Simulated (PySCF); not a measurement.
**C₃H₆ClFSi: geometry relaxation**

The run: geometry relaxation of C₃H₆ClFSi. Method and program: PBE0-D3(BJ)/def2-SVP geometry optimisation, gas phase (PySCF 2.14.0).

It belongs to a series of runs on one base structure; here: H on Si replaced by F.

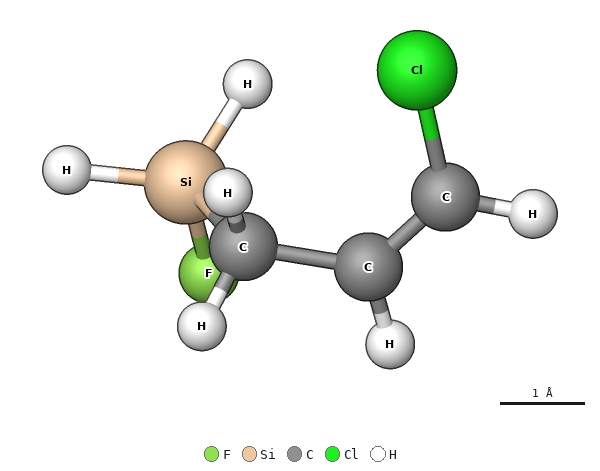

Fig. 1: The starting structure (ball-and-stick view, seen at a tilt). Bond lengths as drawn: C–C 1.30 to 1.53 Å, C–Cl 1.73 Å, C–H 1.08 to 1.10 Å, C–Si 1.89 Å, F–Si 1.63 Å and H–Si 1.44 to 1.45 Å.

### Input file
```
{"job": {"xc": "PBE0", "basis": "def2-SVP", "d3": "d3bj", "grid": 1, "shake": 0.01, "kind": "geom"}, "charge": 0, "multiplicity": 1}
F     -1.888080    -1.748800    -0.232660
Si    -1.689980    -0.137350    -0.381080
C     -0.265800     0.312880     0.784240
C      1.033120    -0.384250     0.384740
C      1.927560     0.096440    -0.426170
Cl     1.830270     1.690110    -1.104610
H     -1.339320     0.071830    -1.776210
H     -2.919070     0.469430     0.061230
H     -0.088680     1.397920     0.790690
H     -0.510670     0.031540     1.823290
H      1.124360    -1.397060     0.764290
H      2.825970    -0.430960    -0.696790
```

The first line tells a small driver script what to run in PySCF; the rest is the geometry in Å.

Machine: 1 CPU thread, shared host.

Launched with:
```bash
OMP_NUM_THREADS=1 python <driver script> task.json out
```

### Output
```
step   0  E = -966.59445908  max force = 0.056266
step   1  E = -966.59607047  max force = 0.016521
step   2  E = -966.59805313  max force = 0.010113
step   3  E = -966.59929306  max force = 0.009823
step   4  E = -966.59988601  max force = 0.004825
step   5  E = -966.59972276  max force = 0.007026
step   6  E = -966.60007664  max force = 0.001408
step   7  E = -966.60012598  max force = 0.000543
step   8  E = -966.60013083  max force = 0.000393
optimisation converged
```

### Trajectory as extended XYZ (Å, eV, eV/Å), 9 frames, from step=0 to step=8
```
12
Properties=species:S:1:pos:R:3:forces:R:3 step=0 energy=-26302.37495
F    -1.8881   -1.7488   -0.2327   -0.0724  -0.1094   0.0300
Si   -1.6900   -0.1373   -0.3811    1.0820  -0.8191   0.7436
C    -0.2658    0.3129    0.7842    0.8979  -0.2743  -0.1479
C     1.0331   -0.3842    0.3847   -2.8933  -0.2205   1.3849
C     1.9276    0.0964   -0.4262    1.2811   1.0263  -1.0437
Cl    1.8303    1.6901   -1.1046    0.0118  -0.0467  -0.0537
H    -1.3393    0.0718   -1.7762    0.0914   0.3465  -0.6132
H    -2.9191    0.4694    0.0612   -0.8531   0.5606   0.1536
H    -0.0887    1.3979    0.7907   -0.1577   0.1605  -0.1050
H    -0.5107    0.0315    1.8233   -0.2073  -0.0449  -0.1242
H     1.1244   -1.3971    0.7643    0.3498  -0.3211   0.0002
H     2.8260   -0.4310   -0.6968    0.4697  -0.2581  -0.2246
12
Properties=species:S:1:pos:R:3:forces:R:3 step=1 energy=-26302.41880
F    -2.3364   -1.0381    0.1167   -0.1863  -0.2810  -0.0544
Si   -1.6528    0.4343    0.1789   -0.2553  -0.0659  -0.5276
C     0.0486    0.1149    0.9013   -0.2624   0.4979   0.2910
C     0.8129   -0.7409   -0.0386    0.8495   0.0108   0.0509
C     1.7083   -0.2892   -0.9287   -0.3601   0.0019   0.2409
Cl    1.9817    1.3933   -1.2085    0.0404   0.0258   0.0024
H    -1.4999    0.9331   -1.2180    0.0530   0.0072   0.0232
H    -2.6649    1.3003    0.8558    0.3263   0.0596   0.3021
H     0.5625    1.0854    1.0592   -0.0634  -0.2235  -0.0092
H    -0.0638   -0.3883    1.8759   -0.0163   0.0616  -0.0090
H     0.7532   -1.8296    0.0729   -0.1454   0.0621  -0.0836
H     2.3514   -0.9367   -1.5154    0.0198  -0.1567  -0.2268
12
Properties=species:S:1:pos:R:3:forces:R:3 step=2 energy=-26302.47275
F    -2.3565   -1.0599    0.0722   -0.0475  -0.0181  -0.0423
Si   -1.6713    0.4171    0.1667   -0.1511  -0.1328  -0.3011
C     0.0303    0.1274    0.9111   -0.1020   0.2865  -0.1364
C     0.8322   -0.7029   -0.0310    0.5200  -0.2218   0.2861
C     1.7293   -0.2911   -0.9335   -0.1864   0.1085   0.0850
Cl    2.0561    1.3731   -1.2656   -0.0237   0.0393   0.0600
H    -1.5233    0.9545   -1.2159    0.0162  -0.0138   0.0295
H    -2.6344    1.2731    0.9195    0.2003   0.0190   0.1844
H     0.5207    1.1003    1.0890   -0.0257  -0.0160  -0.0034
H    -0.0878   -0.3876    1.8778    0.0070   0.0286  -0.0041
H     0.7619   -1.7896    0.0799   -0.1312  -0.0300  -0.0777
H     2.3436   -0.9758   -1.5186   -0.0758  -0.0494  -0.0801
12
Properties=species:S:1:pos:R:3:forces:R:3 step=3 energy=-26302.50649
F    -2.4087   -1.0543    0.0680    0.0753   0.2170  -0.0108
Si   -1.6647    0.4022    0.1290    0.0035  -0.1571   0.0219
C     0.0346    0.1238    0.8908   -0.2312  -0.2998  -0.2060
C     0.8437   -0.7444   -0.0167    0.1972   0.0893   0.5051
C     1.7184   -0.2886   -0.9113    0.1474  -0.0528  -0.2771
Cl    1.9641    1.4029   -1.1749    0.0964   0.0104  -0.0852
H    -1.5253    0.9164   -1.2614   -0.0326  -0.0255   0.0199
H    -2.5116    1.3100    0.9529   -0.0066  -0.0033   0.0286
H     0.5280    1.0943    1.0409    0.0000   0.1039   0.0062
H    -0.0949   -0.3562    1.8727   -0.0400   0.0078   0.0479
H     0.7721   -1.8308    0.0938   -0.1015  -0.0012  -0.0669
H     2.3450   -0.9369   -1.5325   -0.1080   0.1113   0.0164
12
Properties=species:S:1:pos:R:3:forces:R:3 step=4 energy=-26302.52263
F    -2.4120   -1.0570    0.0411    0.0240   0.0796   0.0017
Si   -1.6664    0.3924    0.1251    0.0136  -0.0564   0.0655
C     0.0261    0.1222    0.8978   -0.0276  -0.1742  -0.0950
C     0.8682   -0.7308    0.0103    0.0587   0.2481   0.1791
C     1.7257   -0.2777   -0.9065    0.1159  -0.1743  -0.2272
Cl    2.0322    1.3961   -1.2228   -0.0980  -0.0503   0.1019
H    -1.5352    0.9212   -1.2582   -0.0119   0.0090  -0.0078
H    -2.5008    1.2869    0.9766   -0.0277   0.0016  -0.0063
H     0.4974    1.1053    1.0573   -0.0189   0.0446   0.0028
H    -0.1151   -0.3577    1.8792   -0.0244   0.0457   0.0384
H     0.7765   -1.8183    0.1006   -0.0275   0.0232  -0.0632
H     2.3040   -0.9442   -1.5489    0.0238   0.0034   0.0102
12
Properties=species:S:1:pos:R:3:forces:R:3 step=5 energy=-26302.51818
F    -2.4100   -1.0518    0.0275   -0.0430  -0.0872   0.0064
Si   -1.6653    0.3914    0.1258    0.0059   0.0509   0.0066
C     0.0261    0.1247    0.8956    0.2010   0.0806  -0.0398
C     0.8938   -0.7141    0.0222   -0.0333  -0.3613  -0.1461
C     1.7472   -0.3025   -0.9216   -0.3099   0.2969   0.3256
Cl    2.0201    1.3822   -1.1995    0.1157   0.0841  -0.1504
H    -1.5472    0.9308   -1.2537    0.0087   0.0306  -0.0166
H    -2.5028    1.2731    0.9893    0.0100   0.0022  -0.0071
H     0.4766    1.1202    1.0592   -0.0370  -0.0346   0.0028
H    -0.1227   -0.3491    1.8802    0.0192   0.0247  -0.0113
H     0.7757   -1.7997    0.1028   -0.0038  -0.0381   0.0186
H     2.3092   -0.9666   -1.5766    0.0666  -0.0488   0.0112
12
Properties=species:S:1:pos:R:3:forces:R:3 step=6 energy=-26302.52781
F    -2.4158   -1.0510    0.0335   -0.0133  -0.0258   0.0059
Si   -1.6634    0.3909    0.1244    0.0015   0.0071   0.0131
C     0.0281    0.1197    0.8950    0.0712  -0.0153   0.0091
C     0.8893   -0.7269    0.0235   -0.0654  -0.0410  -0.0724
C     1.7359   -0.2902   -0.9129   -0.0458   0.0481   0.0449
Cl    2.0197    1.3912   -1.2069    0.0070   0.0026  -0.0256
H    -1.5413    0.9252   -1.2578    0.0036   0.0169  -0.0035
H    -2.4960    1.2812    0.9835    0.0018   0.0024  -0.0064
H     0.4831    1.1125    1.0540   -0.0140  -0.0041   0.0001
H    -0.1215   -0.3482    1.8818    0.0053   0.0225   0.0086
H     0.7777   -1.8136    0.0998    0.0084  -0.0012   0.0042
H     2.3049   -0.9523   -1.5665    0.0396  -0.0124   0.0220
12
Properties=species:S:1:pos:R:3:forces:R:3 step=7 energy=-26302.52916
F    -2.4226   -1.0504    0.0389    0.0031   0.0105   0.0017
Si   -1.6682    0.3918    0.1276   -0.0012  -0.0085   0.0120
C     0.0267    0.1178    0.8910    0.0022  -0.0189  -0.0279
C     0.8823   -0.7286    0.0140   -0.0074  -0.0042   0.0109
C     1.7372   -0.2889   -0.9129    0.0152   0.0047   0.0001
Cl    2.0207    1.3909   -1.2154   -0.0056  -0.0040   0.0036
H    -1.5481    0.9304   -1.2537   -0.0020   0.0027   0.0018
H    -2.4973    1.2835    0.9882   -0.0024   0.0007  -0.0004
H     0.4834    1.1094    1.0488   -0.0043   0.0112  -0.0071
H    -0.1185   -0.3492    1.8787    0.0068   0.0062   0.0039
H     0.7779   -1.8156    0.0938    0.0026  -0.0009   0.0015
H     2.3272   -0.9524   -1.5474   -0.0068   0.0006  -0.0002
12
Properties=species:S:1:pos:R:3:forces:R:3 step=8 energy=-26302.52929
F    -2.4274   -1.0499    0.0425    0.0020   0.0071   0.0017
Si   -1.6707    0.3912    0.1284    0.0016  -0.0078   0.0103
C     0.0263    0.1172    0.8871   -0.0067  -0.0146  -0.0129
C     0.8824   -0.7303    0.0120   -0.0033   0.0081   0.0075
C     1.7398   -0.2892   -0.9119    0.0202  -0.0029   0.0028
Cl    2.0265    1.3911   -1.2079   -0.0072  -0.0036  -0.0049
H    -1.5547    0.9295   -1.2534   -0.0009   0.0016   0.0005
H    -2.4966    1.2843    0.9907    0.0000  -0.0003   0.0005
H     0.4820    1.1100    1.0413   -0.0026   0.0072  -0.0062
H    -0.1165   -0.3466    1.8767    0.0047   0.0044   0.0050
H     0.7786   -1.8174    0.0922   -0.0038  -0.0003  -0.0038
H     2.3310   -0.9516   -1.5462   -0.0041   0.0010  -0.0007
```

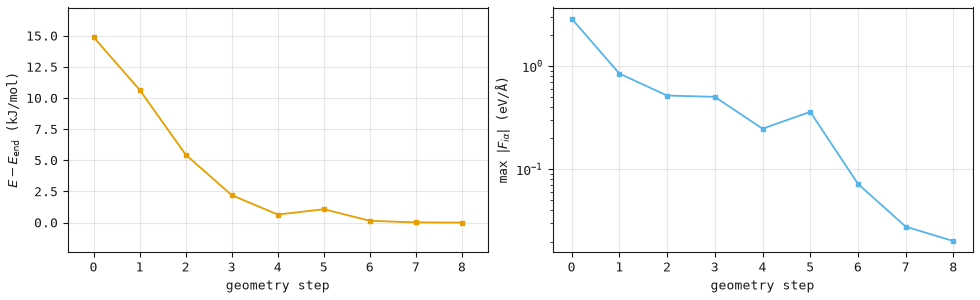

Fig. 2: Progress of the relaxation, step by step (steps are counted from 0).

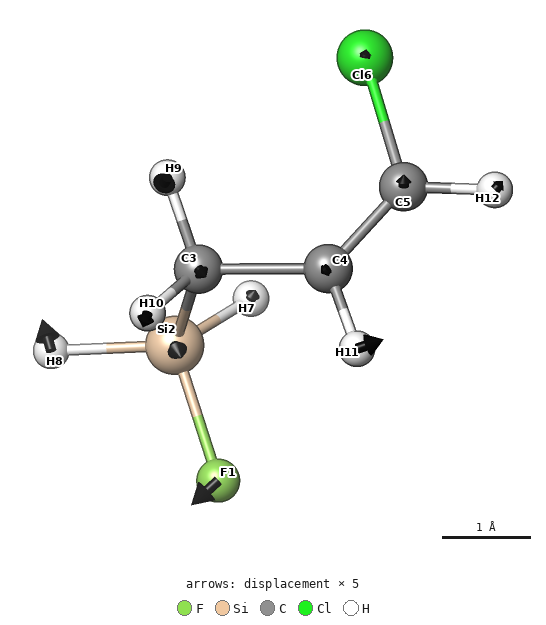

Fig. 3: The starting structure with the displacements as black arrows, magnified 5 times (ball-and-stick view, seen at a tilt). The two geometries are laid on each other by the best rigid fit. The largest move after the best rigid fit is that of F1, 0.084 Å. Largest moves by element: F 0.084 Å, H 0.081 Å, Si 0.053 Å, C 0.031 Å, Cl 0.020 Å. Among the contacts that change: Si2–H8 1.440 → 1.491 Å, C3–C4 1.527 → 1.489 Å, C4–C5 1.299 → 1.335 Å, Si2–H7 1.454 → 1.487 Å. Among the angles that change: H7–Si2–H8 116.1° → 111.3°, C5–C4–H11 120.4° → 116.1°, C3–C4–H11 113.9° → 117.9°. Over 8 geometry steps the energy falls by 14.9 kJ/mol. The largest force component goes from 2.9 to 0.02 eV/Å. (Atoms are counted from 1 in the order of the input.)

### Key numbers

| quantity | value |
| --- | --- |
| outcome | converged |
| total energy | −966.600131 hartree |
| dipole moment | 1.01 D |
| point group | C1 |
| wall time | 40 s |
| peak memory | 0.52 GiB |

Hardware: one thread of AMD EPYC 7R43. The machine was shared with other jobs.
